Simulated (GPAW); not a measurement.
# Where the electrons go in HgTe

HgTe, cubic, space group F4̄3m (No. 216), with a = 6.655 Å. The map shows the electron density less that of free, spherical, neutral atoms set at the same places, in a plane through a Hg atom and its nearest Te neighbour. It comes from a density by PBE in GPAW (a 450 eV cutoff and 6 × 6 × 6 k-points). The geometry is the one relaxed with PBE. Red marks more electrons than in the free atoms, blue fewer; grey discs hide the 0.65 Å about each nucleus in or near the plane.

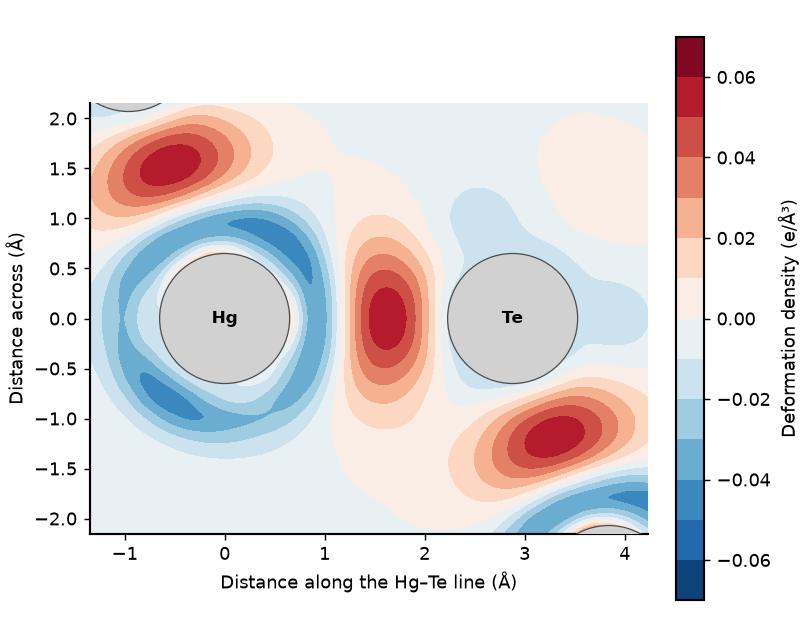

**Does electron density gather or thin out halfway between Hg and Te?** It gathers: the map stands at 0.054 e/Å³ there.

**How far apart are Hg and Te?** 2.88 Å, read along the horizontal axis.

**By how much does the density change from one colour step to the next?** By 0.01 e/Å³.

Summed over the region nearest to each atom, the charges are Te −0.17 e and Hg +0.17 e (positive: electrons lost). In the whole cell, more than half an ångström from the nuclei, the deformation density runs from −0.055 to 0.092 e/Å³.

Values given without a source come from calculations.

Run time: 20 s on 1 thread of Intel Xeon at 2.80GHz (Skylake/Cascade Lake), shared host (GPAW, SCF and density, PBE, HgTe, 2 atoms, k-mesh 6×6×6, cutoff 450 eV).
